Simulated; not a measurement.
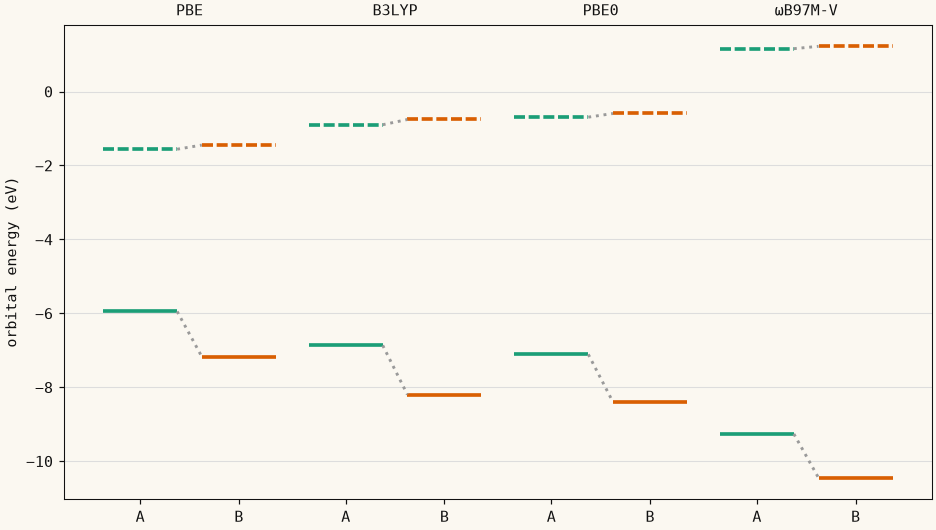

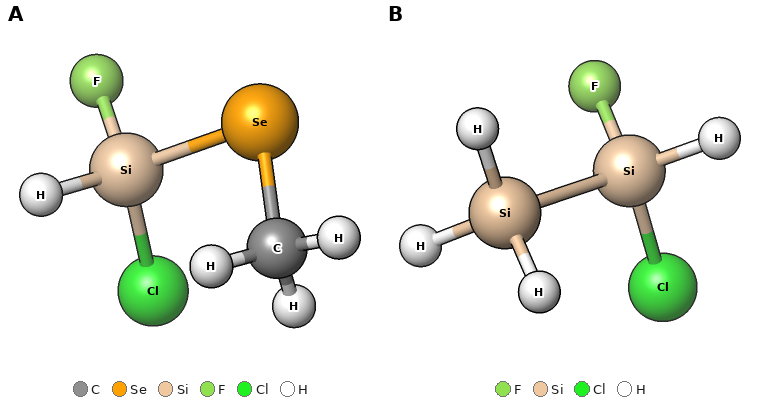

One change: A, CH₄ClFSeSi (SMILES C[Se][Si@@H](F)Cl), becomes B, Si₂H₄ClF (SMILES F[Si@@H]([SiH3])Cl). CH₃Se (bound through Se) on Si is replaced by SiH₃. HOMO (solid) and LUMO (dashed) computed in def2-TZVPP at PBE0-D4/def2-TZVP geometries, both minima by their frequencies, gas phase. Empty levels above zero depend strongly on the basis.

### What does the change do to HOMO and LUMO?

PBE: the HOMO falls by 1.22 eV, the LUMO rises by 0.11 eV, and the separation goes from 4.39 to 5.72 eV. B3LYP: the HOMO falls by 1.33 eV, the LUMO rises by 0.14 eV, and the separation goes from 5.97 to 7.44 eV. PBE0: the HOMO falls by 1.29 eV, the LUMO rises by 0.10 eV, and the separation goes from 6.42 to 7.81 eV. ωB97M-V: the HOMO falls by 1.19 eV, the LUMO rises by 0.06 eV, and the separation goes from 10.42 to 11.68 eV.

### Do the functionals agree on the effect?

They agree on the direction for both levels; the HOMO shift lies between −1.33 and −1.19 eV and the LUMO shift between 0.06 and 0.14 eV, while the separations themselves differ by up to 6.0 eV between functionals.

Known limits of this run: one conformer of each flexible molecule.
